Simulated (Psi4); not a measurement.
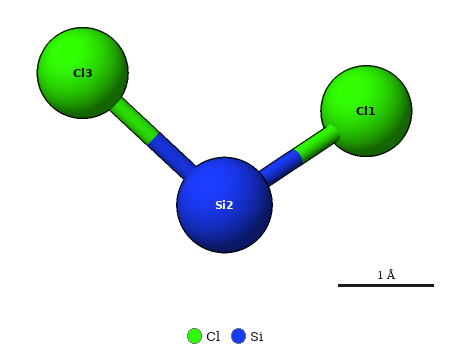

The structure as given in the input (ball-and-stick view, seen at a tilt; atoms are numbered from 1 in the order of the input).

## SiCl2: geometry relaxation (part 1 of 3)

System: SiCl2, SMILES Cl[Si]Cl.
Method: SVWN-RPA/cc-pVTZ, RKS (Psi4 1.11).

The geometry comes from this level: MMFF94 from SMILES.

**Output**
```
Psi4 1.11 release

gradient() will perform analytic gradient computation.

   => Loading Basis Set <=

    Name: CC-PVTZ
    Role: ORBITAL
    Keyword: BASIS

         ---------------------------------------------------------
                                   SCF
                              RKS Reference
                        1 Threads,   1525 MiB Core
         ---------------------------------------------------------

  ==> Geometry <==

    Molecular point group: c1
    Full point group: Cs

    Geometry (in Angstrom), charge = 0, multiplicity = 1:

       Center              X                  Y                   Z               Mass
    ------------   -----------------  -----------------  -----------------  -----------------
         CL          -1.621728417148    -0.359310225123     0.000000000000    34.968852682000
         SI          -0.000606417148     0.895467774877     0.000000000000    27.976926534650
         CL           1.622213582852    -0.357111225123     0.000000000000    34.968852682000

  Running in c1 symmetry.

  Rotational constants: A =      0.53674  B =      0.09162  C =      0.07826 [cm^-1]
  Rotational constants: A =  16090.91935  B =   2746.75201  C =   2346.24356 [MHz]
  Nuclear repulsion =  170.016274336800365

  Charge       = 0
  Multiplicity = 1
  Electrons    = 48
  Nalpha       = 24
  Nbeta        = 24

  ==> Algorithm <==

  SCF Algorithm Type is DF.
  DIIS enabled.
  MOM disabled.
  Fractional occupation disabled.
  Guess Type is SAD.
  Energy threshold   = 1.00e-08
  Density threshold  = 1.00e-08
  Integral threshold = 1.00e-12

  ==> Primary Basis <==

  Basis Set: CC-PVTZ
    Blend: CC-PVTZ
    Number of shells: 36
    Number of basis functions: 102
    Number of Cartesian functions: 117
    Spherical Harmonics?: true
    Max angular momentum: 3

  ==> DFT Potential <==

   => LibXC <=

    Version 7.1.2

   => Composite Functional: SVWN <=

    Slater exchange
    Vosko, Wilk & Nusair (VWN5_RPA)

    Deriv               =              1
    GGA                 =          FALSE
    Meta                =          FALSE

    Exchange Hybrid     =          FALSE
    MP2 Hybrid          =          FALSE

   => Exchange Functionals <=

    1.0000         XC_LDA_X

   => Correlation Functionals <=

    1.0000   XC_LDA_C_VWN_RPA

   => LibXC Density Thresholds  <==

    XC_LDA_C_VWN_RPA:  1.00E-15
    XC_LDA_X:  1.00E-15

   => Molecular Quadrature <=

    Radial Scheme          =       TREUTLER
    Pruning Scheme         =           NONE
    Nuclear Scheme         =       TREUTLER

    Blocking Scheme        =         OCTREE
    BS radius alpha        =              1
    Pruning alpha          =              1
    Radial Points          =             75
    Spherical Points       =            302
    Total Points           =          63195
    Total Blocks           =            551
    Max Points             =            256
    Max Functions          =            102
    Weights Tolerance      =       1.00E-15

   => Loading Basis Set <=

    Name: (CC-PVTZ AUX)
    Role: JKFIT
    Keyword: DF_BASIS_SCF

  ==> Integral Setup <==

  DFHelper Memory: AOs need 0.031 GiB; user supplied 1.077 GiB.
  SCF_SUBTYPE=INCORE selected. In-core MEM_DF algorithm will be used.
  Using in-core AOs.

  ==> MemDFJK: Density-Fitted J/K Matrices <==

    J tasked:                   Yes
    K tasked:                    No
    wK tasked:                   No
    Memory [MiB]:              1102
    Algorithm:                 Core
    Schwarz Cutoff:           1E-12
    Mask sparsity (%):       0.0000
    Fitting Condition:        1E-10

   => Auxiliary Basis Set <=

  Basis Set: (CC-PVTZ AUX)
    Blend: CC-PVTZ-JKFIT
    Number of shells: 111
    Number of basis functions: 363
    Number of Cartesian functions: 435
    Spherical Harmonics?: true
    Max angular momentum: 4

  Cached 100.0% of DFT collocation blocks in 0.041 [GiB].

  Minimum eigenvalue in the overlap matrix is 4.5596270054E-03.
  Reciprocal condition number of the overlap matrix is 1.1548858860E-03.
    Using symmetric orthogonalization.

  ==> Pre-Iterations <==

  SCF Guess: Superposition of Atomic Densities via on-the-fly atomic UHF (no occupation information).

   -------------------------
    Irrep   Nso     Nmo
   -------------------------
     A        102     102
   -------------------------
    Total     102     102
   -------------------------

  ==> Iterations <==

                           Total Energy        Delta E     RMS |[F,P]|

   @DF-RKS iter SAD: -1206.73851743309228   -1.20674e+03   0.00000e+00
   @DF-RKS iter   1: -1206.79925942354635   -6.07420e-02   4.27449e-03 DIIS/ADIIS
   @DF-RKS iter   2: -1206.78828190622448    1.09775e-02   4.33564e-03 DIIS/ADIIS
   @DF-RKS iter   3: -1206.87672423974323   -8.84423e-02   4.73514e-04 DIIS/ADIIS
   @DF-RKS iter   4: -1206.87800424296938   -1.28000e-03   6.72501e-05 DIIS
   @DF-RKS iter   5: -1206.87801985806573   -1.56151e-05   4.74030e-05 DIIS
   @DF-RKS iter   6: -1206.87803286615190   -1.30081e-05   1.58136e-05 DIIS
   @DF-RKS iter   7: -1206.87803428478514   -1.41863e-06   1.63430e-06 DIIS
   @DF-RKS iter   8: -1206.87803430367580   -1.88907e-08   1.78388e-07 DIIS
   @DF-RKS iter   9: -1206.87803430391818   -2.42380e-10   2.28302e-08 DIIS
   @DF-RKS iter  10: -1206.87803430392069   -2.50111e-12   1.34230e-09 DIIS
  Energy and wave function converged.

  ==> Post-Iterations <==

   Electrons on quadrature grid:
      Ntotal   =   47.9999875261 ; deviation = -1.247e-05

    Orbital Energies [Eh]
    ---------------------

    Doubly Occupied:

       1A   -100.373002     2A   -100.373000     3A    -65.239241
       4A     -9.180489     5A     -9.180486     6A     -7.036880
       7A     -7.036879     8A     -7.034077     9A     -7.034077
      10A     -7.031753    11A     -7.031753    12A     -5.114608
      13A     -3.559242    14A     -3.555916    15A     -3.552579
      16A     -0.804785    17A     -0.779786    18A     -0.492627
      19A     -0.401513    20A     -0.361860    21A     -0.361518
      22A     -0.333565    23A     -0.316637    24A     -0.260092

    Virtual:

      25A     -0.154080    26A     -0.044101    27A     -0.043935
      28A      0.069419    29A      0.122784    30A      0.127616
      31A      0.128876    32A      0.135283    33A      0.160679
      34A      0.182112    35A      0.194127    36A      0.199860
      37A      0.276836    38A      0.288206    39A      0.305807
      40A      0.306804    41A      0.311093    42A      0.347841
      43A      0.369145    44A      0.384903    45A      0.423806
      46A      0.462738    47A      0.475041    48A      0.529333
      49A      0.539403    50A      0.542737    51A      0.550541
      52A      0.641352    53A      0.850437    54A      0.851609
      55A      0.861120    56A      0.862245    57A      0.895445
      58A      0.939954    59A      0.957374    60A      1.033035
      61A      1.043869    62A      1.065971    63A      1.108573
      64A      1.175326    65A      1.182853    66A      1.218828
      67A      1.776953    68A      1.785351    69A      1.786001
      70A      1.791909    71A      1.847659    72A      1.849054
      73A      1.849165    74A      1.854782    75A      1.874193
      76A      1.887768    77A      1.892857    78A      1.949868
      79A      1.963791    80A      1.967301    81A      1.967728
      82A      1.970664    83A      1.973284    84A      2.002935
      85A      2.018444    86A      2.051236    87A      2.087008
      88A      2.098276    89A      2.102838    90A      2.107179
      91A      2.116611    92A      2.161519    93A      2.307920
      94A      2.377333    95A      2.387519    96A      2.423558
      97A      2.434979    98A      2.531557    99A      3.206747
     100A      3.620540   101A      4.709768   102A      4.814886

    Final Occupation by Irrep:
              A
    DOCC [    24 ]
    NA   [    24 ]
    NB   [    24 ]

  @DF-RKS Final Energy: -1206.87803430392069

   => Energetics <=

    Nuclear Repulsion Energy =            170.0162743368003646
    One-Electron Energy =               -2010.3020976321372473
    Two-Electron Energy =                 707.5809501259841454
    DFT Exchange-Correlation Energy =     -74.1731611345678914
    Empirical Dispersion Energy =           0.0000000000000000
    VV10 Nonlocal Energy =                  0.0000000000000000
    Total Energy =                      -1206.8780343039206855

Computation Completed

Properties will be evaluated at   0.000000,   0.000000,   0.000000 [a0]

Properties computed using the SCF density matrix

 Multipole Moments:

 ------------------------------------------------------------------------------------
     Multipole            Electronic (a.u.)      Nuclear  (a.u.)        Total (a.u.)
 ------------------------------------------------------------------------------------

 L = 1.  Multiply by 2.5417464519 to convert [e a0] to [Debye]
 Dipole X            :          0.0003116           -0.0004574           -0.0001457
 Dipole Y            :         -0.4562041            0.6753582            0.2191541
 Dipole Z            :         -0.0000000            0.0000000           -0.0000000
 Magnitude           :                                                    0.2191542

 ------------------------------------------------------------------------------------

	total time  =          4 seconds =       0.07 minutes

         ------------------------------------------------------------
                                   SCF GRAD
         ------------------------------------------------------------

  ==> Geometry <==

    Molecular point group: c1
    Full point group: Cs

    Geometry (in Angstrom), charge = 0, multiplicity = 1:

       Center              X                  Y                   Z               Mass
    ------------   -----------------  -----------------  -----------------  -----------------
         CL          -1.621728417148    -0.359310225123     0.000000000000    34.968852682000
         SI          -0.000606417148     0.895467774877     0.000000000000    27.976926534650
         CL           1.622213582852    -0.357111225123     0.000000000000    34.968852682000

  Nuclear repulsion =  170.016274336800365

  ==> Basis Set <==

  Basis Set: CC-PVTZ
    Blend: CC-PVTZ
    Number of shells: 36
    Number of basis functions: 102
    Number of Cartesian functions: 117
    Spherical Harmonics?: true
    Max angular momentum: 3

  ==> DFJKGrad: Density-Fitted SCF Gradients <==

    Gradient:                    1
    J tasked:                  Yes
    K tasked:                   No
    wK tasked:                  No
    Integrals threads:           1
    Memory [MiB]:             1144
    Schwarz Cutoff:          1E-12
    Fitting Condition:       1E-10

   => Auxiliary Basis Set <=

  Basis Set: (CC-PVTZ AUX)
    Blend: CC-PVTZ-JKFIT
    Number of shells: 111
    Number of basis functions: 363
    Number of Cartesian functions: 435
    Spherical Harmonics?: true
    Max angular momentum: 4

   => Molecular Quadrature <=

    Radial Scheme          =       TREUTLER
    Pruning Scheme         =           NONE
    Nuclear Scheme         =       TREUTLER

    Blocking Scheme        =         OCTREE
    BS radius alpha        =              1
    Pruning alpha          =              1
    Radial Points          =             75
    Spherical Points       =            302
    Total Points           =          63195
    Total Blocks           =            551
    Max Points             =            256
    Max Functions          =            102
    Weights Tolerance      =       1.00E-15

  -Total Gradient:
     Atom            X                  Y                   Z
    ------   -----------------  -----------------  -----------------
       1        0.005684548337     0.008533705160     0.000000000000
       2        0.000012127393    -0.017419782935     0.000000000000
       3       -0.005696434852     0.008526246548    -0.000000000000

	total time  =          2 seconds =       0.03 minutes

    			-----------------------------------------

    			 OPTKING 3.0: for geometry optimizations

    			        with contributions from

    			-----------------------------------------

	                            ===> Fragment 1 <==

	 Z (Atomic Numbers)          Masses                          Geom
	      17.000000            34.968853         -3.06462256 -0.67899792  0.00000000
	      14.000000            27.976927         -0.00114596  1.69218885  0.00000000
	      17.000000            34.968853          3.06553939 -0.67484241  0.00000000

	 - Coordinate -           - BOHR/RAD -       - ANG/DEG -
	 R(1,2)           =         3.873941           2.050001
	 R(2,3)           =         3.873938           2.050000
	 B(1,2,3)         =         1.825555         104.596601

	        --- Internal Coordinate Step in ANG or DEG, aJ/ANG or AJ/DEG ---
	-------------------------------------------------------------------------------
	           Coordinate      Previous         Force          Change          New
	           ----------      --------        ------          ------        ------
	               R(1,2)       2.05000        0.08067        0.01752       2.06752
	               R(2,3)       2.05000        0.08068        0.01752       2.06752
	             B(1,2,3)     104.59660       -0.00099       -2.97082     101.62578
	-------------------------------------------------------------------------------

	                                 ==> Convergence Check <==

	Measures of convergence in internal coordinates in au.

	Criteria marked as inactive (o), active & met (*), and active & unmet ( ).

	----------------------------------------------------------------------------------------------~
	   Step    Total Energy     Delta E     Max Force     RMS Force      Max Disp      RMS Disp   ~
	----------------------------------------------------------------------------------------------~
	  Convergence Criteria     1.00e-06 *    3.00e-04 *             o    1.20e-03 *             o~
	----------------------------------------------------------------------------------------------~
	     1   -1206.87803430   -1.21e+03      1.30e-02      1.10e-02 o    5.19e-02      4.03e-02 o  ~
	----------------------------------------------------------------------------------------------

Next Geometry in Ang
	Fragment 1 (Ang)

	   Cl  -1.6022543487  -0.3768621747   0.0000000000
	   Si  -0.0006304534   0.9305982497   0.0000000000
	   Cl   1.6027635507  -0.3746897504   0.0000000000

    Structure for next step:
    Molecular point group: c1
    Full point group: Cs

    Geometry (in Angstrom), charge = 0, multiplicity = 1:

    CL          -1.602256065097    -0.374353564054     0.000000000000
    SI          -0.000632169782     0.933106860293     0.000000000000
    CL           1.602761834266    -0.372181139752     0.000000000000

gradient() will perform analytic gradient computation.

  ==> Geometry <==

    Molecular point group: c1
    Full point group: Cs

    Geometry (in Angstrom), charge = 0, multiplicity = 1:

       Center              X                  Y                   Z               Mass
    ------------   -----------------  -----------------  -----------------  -----------------
         CL          -1.602256065097    -0.374353564054     0.000000000000    34.968852682000
         SI          -0.000632169782     0.933106860293     0.000000000000    27.976926534650
         CL           1.602761834266    -0.372181139752     0.000000000000    34.968852682000

  Running in c1 symmetry.

  Rotational constants: A =      0.49431  B =      0.09386  C =      0.07888 [cm^-1]
  Rotational constants: A =  14818.96991  B =   2813.87430  C =   2364.83225 [MHz]
  Nuclear repulsion =  169.547473963593347

  Charge       = 0
  Multiplicity = 1
  Electrons    = 48
  Nalpha       = 24
  Nbeta        = 24
```

Run time: the Psi4 run behind this (3 atoms in its input) took 26 s on one thread of AMD EPYC 7R43 (Zen 3). The host was shared with other jobs, which can slow a run.
